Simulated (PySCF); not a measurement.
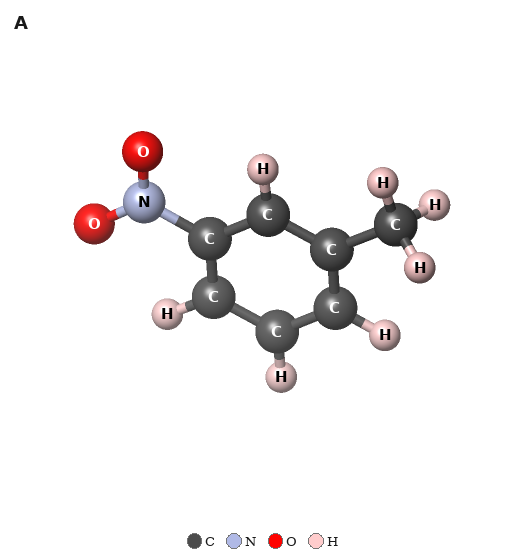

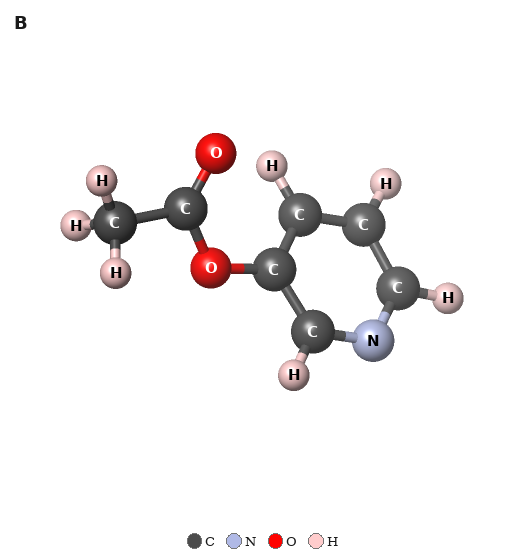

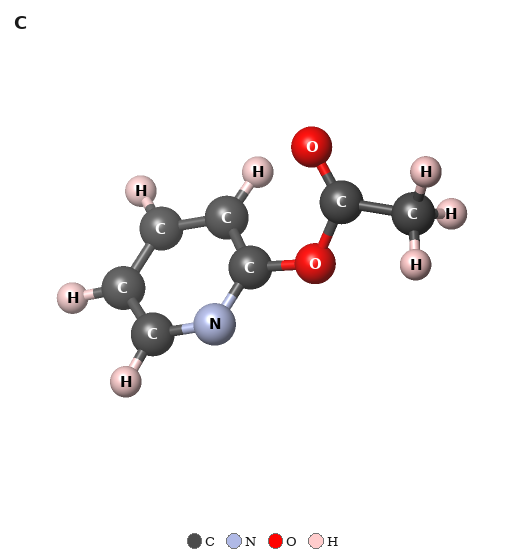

3 stationary structures of one formula. Geometries: GFN2-xTB. Electronic energies: PBE0/pcSseg-1 (PySCF 2.14.0), without zero-point energy. No frequency run is at hand to confirm each as a minimum. Each is one conformer, not always the lowest.

Question: How are they related?

Answer: They are constitutional isomers of C7H7NO2: A `Cc1cccc([N+](=O)[O-])c1`, B `CC(=O)Oc1cccnc1`, C `CC(=O)Oc1ccccn1`.

Question: Which is lowest in energy, and by how much?

Answer: C is lowest; B lies 4.5 kcal/mol above it, A lies 59.0 kcal/mol above it.

Cost: 3 timed runs behind this (PBE0/pcSseg-1 NMR shielding; inputs of 17 atoms) took 30 to 40 s of wall time each, on one thread (processor not recorded).
